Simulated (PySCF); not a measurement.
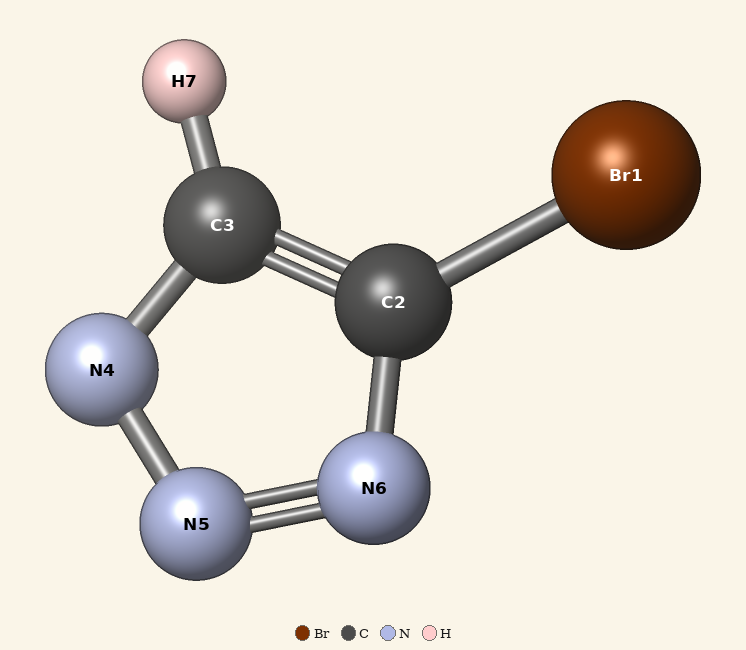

State: charge −1, singlet. Computed geometry: GFN2-xTB optimisation. No frequency run is at hand to confirm it as a minimum. Method: B3LYP/pcJ-1 (pcSseg-1 on Br) indirect spin-spin coupling, non-relativistic, gas phase (PySCF 2.14.0). Isotopes: 13C, 1H, 15N.

Give the spin–spin coupling constants of these pairs, with the number of bonds between them: C2/N6, C2/C3, C3/H7, C3/N4, N4/N5, N5/N6, C2/N5, C2/N4, C2/H7, C3/N6, C3/N5, N4/H7, N4/N6, N5/H7.

```
  pair  bonds apart  J (Hz)
C2, N6            1    14.8
C2, C3            1    78.5
C3, H7            1   189.5
C3, N4            1     6.0
N4, N5            1   −20.0
N5, N6            1   −22.0
C2, N5            2     5.4
C2, N4            2    −3.0
C2, H7            2    15.3
C3, N6            2    −3.4
C3, N5            2     1.7
N4, H7            2   −12.1
N4, N6            2     0.6
N5, H7            3    −2.9
```

The geometry is semi-empirical. Around Br such bond lengths and angles can be off by a tenth of an ångström or more and by several degrees, and values that hang on the shape move with them.

Timing: the PySCF run behind this (7 atoms in its input) took 58 s on one thread of Arm Neoverse V1, with a peak memory of 0.84 GiB. The host was shared, so the time is rough.
